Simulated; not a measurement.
## Run report: C$_{5}$H$_{11}$Cl, single-point calculation

System: C$_{5}$H$_{11}$Cl (2-chloro-2-methylbutane).
Method: B3LYP/6-31G*, RKS.

The geometry comes from this level: PBE0-D4/def2-TZVP.

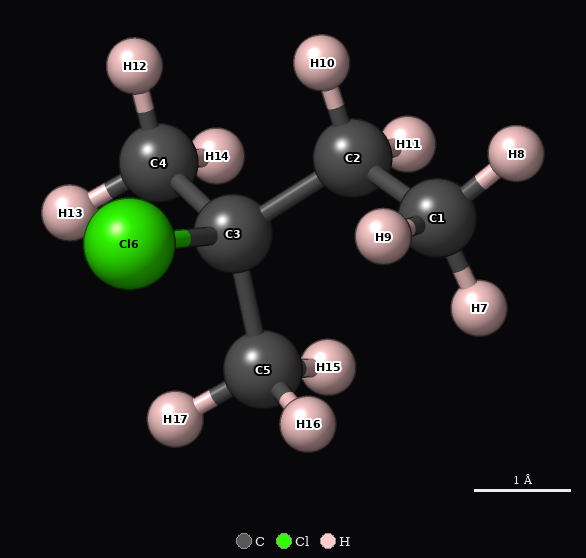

*The structure as given in the input (ball-and-stick view, seen at a tilt; atoms are numbered from 1 in the order of the input).*

Input:
```yaml
crystal:
  periodic: [false, false, false]
  atoms:
    - symbol: C
      position_ang: [-1.407280, -0.633920, -1.376350]
    - symbol: C
      position_ang: [-0.185760, -0.902850, -0.518320]
    - symbol: C
      position_ang: [0.118570, 0.127490, 0.564780]
    - symbol: C
      position_ang: [1.363760, -0.269030, 1.333620]
    - symbol: C
      position_ang: [0.238280, 1.537550, 0.021350]
    - symbol: Cl
      position_ang: [-1.262020, 0.120850, 1.755800]
    - symbol: H
      position_ang: [-1.297920, 0.276220, -1.969630]
    - symbol: H
      position_ang: [-1.568780, -1.459610, -2.072230]
    - symbol: H
      position_ang: [-2.303180, -0.532770, -0.760930]
    - symbol: H
      position_ang: [-0.280290, -1.879040, -0.033950]
    - symbol: H
      position_ang: [0.706930, -0.958000, -1.153860]
    - symbol: H
      position_ang: [1.262400, -1.272460, 1.749840]
    - symbol: H
      position_ang: [1.555740, 0.427360, 2.150940]
    - symbol: H
      position_ang: [2.226160, -0.258780, 0.660240]
    - symbol: H
      position_ang: [1.037000, 1.572250, -0.726170]
    - symbol: H
      position_ang: [-0.688480, 1.867970, -0.446580]
    - symbol: H
      position_ang: [0.484850, 2.236770, 0.821470]
basis:
  gaussian: {orbitals: "6-31G*"}
hamiltonian: {xc: {name: B3LYP}}
accuracy: high
output: {orbitals: {seedname: orbitals}}
```

Launch command:
```bash
dft run run.yaml --threads 1 --pin off --max-ram 3480MiB --events-out events.jsonl --progress --plain --runs-dir runs
```

What the program printed:
```
Functional definition: B3LYP
  name "B3LYP"
  parameter a0 = 0.2
  parameter ax = 0.72
  parameter ac = 0.81
  exchange = (1 - a0 - ax)*slater_x + ax*b88_x + a0*exact_x
  correlation = (1 - ac)*vwn_rpa_c + ac*lyp_c
2882 factors; integrals over basis functions are off by at most 3.9e-9 eV
mean field evaluation 1: about -17878.6393 eV, gradient 6.2e1 eV
mean field evaluation 2: about -17875.0167 eV, gradient 7.1e1 eV
mean field evaluation 4: about -17887.6911 eV, gradient 3.0e0 eV
mean field evaluation 8: about -17887.9575 eV, gradient 2.0e-1 eV
mean field evaluation 16: about -17887.9576 eV, gradient 3.1e-5 eV
mean field -17887.95759016 eV, -657.3703165451 hartree, gradient 5.0e-8 eV, S^2 0.000000; 0 other end points of the search recorded, 0 dependent functions left out
reference -17887.95763089 eV, -657.3703180419 hartree; 29, 29 occupied and 87, 87 virtual orbitals, 2882 factors
Total energy: -17887.95763089 eV, -657.3703180419 hartree
```

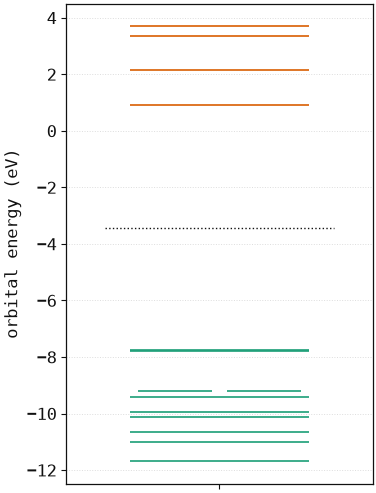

*Orbital energies near the frontier; the dotted line parts filled from empty levels, and levels within 0.02 eV of each other stand side by side.*

Highest filled −7.75 eV, lowest empty 0.91 eV, 8.66 eV apart.

Key numbers:

| quantity | value |
| --- | --- |
| outcome | converged |
| total energy | −657.370318 hartree |
| basis functions | 116 |
| SCF solution under orbital rotations | stable |
| HOMO | −7.75 eV |
| LUMO | 0.91 eV |
| hardware | 1 thread of Arm Neoverse V1, 24 GiB of memory available, shared host |
| wall time | 19 s |
| peak memory | 0.53 GiB |
